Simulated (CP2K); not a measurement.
# TiHCl3O (SMILES Cl[Ti](Cl)(Cl)O): BLYP-D3(BJ)/DZVP-MOLOPT-SR-GTH (core potential)

What is the energy change on altering one bond length of TiHCl3O at BLYP-D3(BJ)/DZVP-MOLOPT-SR-GTH (core potential)? 

The calculation is run with CP2K 2026.2.

1 further run of the same task is left out (set aside as unsound or not needed).

### 1 The molecule

TiHCl3O: 6 atoms, total charge 0, spin state singlet. As SMILES, `Cl[Ti](Cl)(Cl)O`. The shape is that of a PBE0-D4/def2-TZVP optimisation.

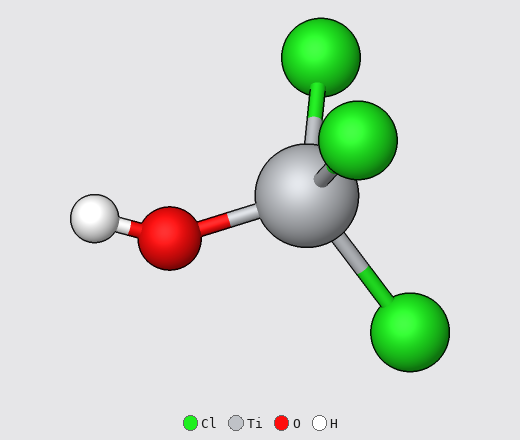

Viewed from a chosen angle; chlorine green, titanium light grey, oxygen red, hydrogen white.

### 2 A single-point energy at BLYP-D3(BJ)/DZVP-MOLOPT-SR-GTH (core potential)

Input file molecule.xyz:

```xyz
6

Cl    -1.629250    -0.831330     1.360800
Ti    -0.080580    -0.347470    -0.093680
Cl     1.757320    -1.362960     0.488070
Cl    -0.693400    -0.978720    -2.087950
O      0.191890     1.375840    -0.087440
H      0.454040     2.144630     0.420190
```

Input file calc.inp:

```
&GLOBAL
    PROJECT calc
    RUN_TYPE ENERGY
    PRINT_LEVEL MEDIUM
&END
&FORCE_EVAL
    METHOD Quickstep
    &DFT
        BASIS_SET_FILE_NAME BASIS_MOLOPT
        POTENTIAL_FILE_NAME GTH_POTENTIALS
        &QS
            METHOD GPW
            EPS_DEFAULT 1.0E-10
        &END
        &MGRID
            CUTOFF 400
            REL_CUTOFF 50
            NGRIDS 4
        &END
        &POISSON
            PERIODIC NONE
            POISSON_SOLVER MULTIPOLE
        &END
        &SCF
            SCF_GUESS ATOMIC
            EPS_SCF 1.0E-06
            MAX_SCF 50
            &OT
                MINIMIZER DIIS
                PRECONDITIONER FULL_SINGLE_INVERSE
            &END
            &OUTER_SCF
                EPS_SCF 1.0E-06
                MAX_SCF 5
            &END
        &END
        &XC
            &XC_FUNCTIONAL BLYP
            &END
            &VDW_POTENTIAL
                POTENTIAL_TYPE PAIR_POTENTIAL
                &PAIR_POTENTIAL
                    TYPE DFTD3(BJ)
                    PARAMETER_FILE_NAME dftd3.dat
                    REFERENCE_FUNCTIONAL BLYP
                    R_CUTOFF 15
                &END
            &END
        &END
        &PRINT
            &MOMENTS
                PERIODIC F
                REFERENCE COM
                MAX_MOMENT 1
            &END
            &MO_CUBES
                NLUMO 3
                NHOMO -1
                WRITE_CUBE F
            &END
            &HIRSHFELD OFF
            &END
        &END
    &END
    &SUBSYS
        &CELL
            ABC 10.4 10.5 10.4
            PERIODIC NONE
        &END
        &TOPOLOGY
            COORD_FILE_NAME molecule.xyz
            COORD_FILE_FORMAT XYZ
            &CENTER_COORDINATES
            &END
        &END
        &KIND Cl
            BASIS_SET DZVP-MOLOPT-SR-GTH-q7
            POTENTIAL GTH-BLYP-q7
        &END
        &KIND Ti
            BASIS_SET DZVP-MOLOPT-SR-GTH-q12
            POTENTIAL GTH-BLYP-q12
        &END
        &KIND O
            BASIS_SET DZVP-MOLOPT-SR-GTH-q6
            POTENTIAL GTH-BLYP-q6
        &END
        &KIND H
            BASIS_SET DZVP-MOLOPT-SR-GTH-q1
            POTENTIAL GTH-BLYP-q1
        &END
    &END
&END
```

Run with:

```
$ OMP_NUM_THREADS=1 cp2k.psmp -i calc.inp > calc.out 2>&1
```

Standard output, cut to the lines that bear on the results:

```text
CP2K| version string:                                       CP2K version 2026.2
[...]
 GLOBAL| Method name                                                        CP2K
[...]
 GLOBAL| Run type                                                         ENERGY
[...]
 DFT| Spin restricted Kohn-Sham (RKS) calculation                            RKS
 DFT| Multiplicity                                                             1
[...]
 DFT| Charge                                                                   0
[...]
 FUNCTIONAL| BECKE88:
 FUNCTIONAL| LYP:
[...]
 QS| Method:                                                                 GPW
[...]
 QS| Density cutoff [a.u.]:                                                200.0
[...]
 QS| Relative density cutoff [a.u.]:                                        25.0
[...]
                             - Atoms:                                          6
[...]
                             - Spherical basis functions:                     83
[...]
 Number of electrons:                                                         40
[...]
     1 OT DIIS     0.80E-01    2.0     0.14808473      -116.9548849439 -1.17E+02
[...]
     7 OT DIIS     0.80E-01    2.0     0.00000071      -119.8294541542 -8.03E-11
  *** SCF run converged in     7 steps ***
[...]
  Overlap energy of the core charge distribution:               0.00000003042264
  Self energy of the core charge distribution:               -251.17052463551173
  Core Hamiltonian energy:                                     62.82827980616828
  Hartree energy:                                              88.30122802415156
  Exchange-correlation energy:                                -19.77062377100811
  Dispersion energy:                                           -0.01781360843733
  Total energy:                                              -119.82945415421464
[...]
                     Mulliken Population Analysis
 #  Atom  Element  Kind  Atomic population                           Net charge
       1     Cl       1          7.206467                             -0.206467
       2     Ti       2         11.165964                              0.834036
       3     Cl       1          7.206318                             -0.206318
       4     Cl       1          7.205808                             -0.205808
       5     O        3          6.372551                             -0.372551
       6     H        4          0.842893                              0.157107
 # Total charge                             40.000000                 -0.000000
[...]
  Dipole moment [Debye]
    X=  0.5826909E+00 Y=  0.2244685E+01 Z=  0.8013050E+00  Total=      2.4536155
[...]
 HOMO - LUMO gap [eV] :    3.756532
 ENERGY| Total FORCE_EVAL ( QS ) energy [hartree]           -119.829454154214645
[...]
```

Wall time 1.9 min (1 thread of Intel Xeon at 2.70GHz, shared host); peak memory 0.9 GiB.

### 3 The distorted shape

Input file qs.inp:

```
&FORCE_EVAL
   METHOD QUICKSTEP
   &DFT
      BASIS_SET_FILE_NAME BASIS_MOLOPT
      POTENTIAL_FILE_NAME GTH_POTENTIALS
      ! Quickstep
      &QS
         METHOD GPW
         EPS_DEFAULT 1.0E-10
      &END
      &MGRID
         CUTOFF 400
         REL_CUTOFF 50
         NGRIDS 4
      &END
      ! isolated system
      &POISSON
         PERIODIC NONE
         POISSON_SOLVER MULTIPOLE
      &END
      &SCF
         SCF_GUESS ATOMIC
         EPS_SCF 1.0E-06
         MAX_SCF 30
         &OT
            MINIMIZER DIIS
            PRECONDITIONER FULL_SINGLE_INVERSE
         &END
         &OUTER_SCF
            EPS_SCF 1.0E-06
            MAX_SCF 10
         &END
      &END
      &XC
         &XC_FUNCTIONAL BLYP
         &END
         &VDW_POTENTIAL
            POTENTIAL_TYPE PAIR_POTENTIAL
            &PAIR_POTENTIAL
               TYPE DFTD3(BJ)
               PARAMETER_FILE_NAME dftd3.dat
               REFERENCE_FUNCTIONAL BLYP
               R_CUTOFF 15
            &END
         &END
      &END
      &PRINT
         &MOMENTS
            PERIODIC F
            REFERENCE COM
            MAX_MOMENT 1
         &END
         &MO_CUBES
            NLUMO 3
            NHOMO -1
            WRITE_CUBE F
         &END
         &HIRSHFELD OFF
         &END
      &END
   &END
   ! atoms, cell and kinds
   &SUBSYS
      &CELL
         ABC 11.6 10.5 11.6
         PERIODIC NONE
      &END
      &COORD
         Cl    -2.868195    -1.218421     2.524392
         Ti    -0.080580    -0.347470    -0.093680
         Cl     1.757320    -1.362960     0.488070
         Cl    -0.693400    -0.978720    -2.087950
         O      0.191890     1.375840    -0.087440
         H      0.454040     2.144630     0.420190
      &END
      &TOPOLOGY
         &CENTER_COORDINATES
         &END
      &END
      &KIND Cl
         BASIS_SET DZVP-MOLOPT-SR-GTH-q7
         POTENTIAL GTH-BLYP-q7
      &END
      &KIND Ti
         BASIS_SET DZVP-MOLOPT-SR-GTH-q12
         POTENTIAL GTH-BLYP-q12
      &END
      &KIND O
         BASIS_SET DZVP-MOLOPT-SR-GTH-q6
         POTENTIAL GTH-BLYP-q6
      &END
      &KIND H
         BASIS_SET DZVP-MOLOPT-SR-GTH-q1
         POTENTIAL GTH-BLYP-q1
      &END
   &END
&END
&GLOBAL
   PROJECT_NAME qs
   RUN_TYPE ENERGY
   PRINT_LEVEL MEDIUM
&END
```

Run with:

```
$ OMP_NUM_THREADS=1 cp2k.psmp -i qs.inp -o qs.out
```

Standard output, cut to the lines that bear on the results:

```text
CP2K| version string:                                       CP2K version 2026.2
[...]
 GLOBAL| Method name                                                        CP2K
[...]
 GLOBAL| Run type                                                         ENERGY
[...]
 DFT| Spin restricted Kohn-Sham (RKS) calculation                            RKS
 DFT| Multiplicity                                                             1
[...]
 DFT| Charge                                                                   0
[...]
 FUNCTIONAL| BECKE88:
 FUNCTIONAL| LYP:
[...]
 QS| Method:                                                                 GPW
[...]
 QS| Density cutoff [a.u.]:                                                200.0
[...]
 QS| Relative density cutoff [a.u.]:                                        25.0
[...]
                             - Atoms:                                          6
[...]
                             - Spherical basis functions:                     83
[...]
 Number of electrons:                                                         40
[...]
     1 OT DIIS     0.80E-01    2.7     0.14881250      -117.2492608240 -1.17E+02
[...]
    26 OT DIIS     0.80E-01    3.0     0.00000089      -119.7056161287 -5.28E-10
  *** SCF run converged in    26 steps ***
[...]
  Overlap energy of the core charge distribution:               0.00000003041906
  Self energy of the core charge distribution:               -251.17052463551173
  Core Hamiltonian energy:                                     62.66125836263753
  Hartree energy:                                              88.48857994369527
  Exchange-correlation energy:                                -19.67141202361118
  Dispersion energy:                                           -0.01351780631933
  Total energy:                                              -119.70561612869038
[...]
  Dipole moment [Debye]
    X=  0.4982299E+01 Y=  0.3392544E+01 Z= -0.3324612E+01  Total=      6.8837274
[...]
 HOMO - LUMO gap [eV] :    0.145514
 ENERGY| Total FORCE_EVAL ( QS ) energy [hartree]           -119.705616128690380
[...]
```

Run time: 6 min. Hardware: 1 thread of Intel Xeon at 2.70GHz, shared host; peak memory 1.1 GiB.

### 4 Summary of results

At BLYP-D3(BJ)/DZVP-MOLOPT-SR-GTH (core potential):

```
                                                           quantity          value
                                          first shape: total energy  -119.82945 Eh
                                         first shape: dipole moment         2.45 D
                                           first shape: HOMO energy       -7.59 eV
                                           first shape: LUMO energy       -3.84 eV
                                         first shape: HOMO–LUMO gap        3.76 eV
                                     first shape: dispersion energy  -46.77 kJ/mol
                                      distorted shape: total energy  -119.70562 Eh
                                     distorted shape: dipole moment         6.88 D
                                       distorted shape: HOMO energy       -5.45 eV
                                       distorted shape: LUMO energy       -5.31 eV
                                     distorted shape: HOMO–LUMO gap        0.15 eV
                                 distorted shape: dispersion energy  -35.49 kJ/mol
energy change with the Cl1–Ti2 bond stretched from 2.179 to 3.922 Å       3.370 eV
```

What this shows: One bond (distorted shape) is far stretched, which a spin-restricted single reference describes badly; a broken-symmetry solution may lie lower. With the Cl1–Ti2 bond stretched from 2.179 to 3.922 Å the energy rises by 3.37 eV (325 kJ/mol). The first shape isn't relaxed at this level, so the change isn't measured from a minimum. A restricted reference can't describe the breaking bond well at this length.
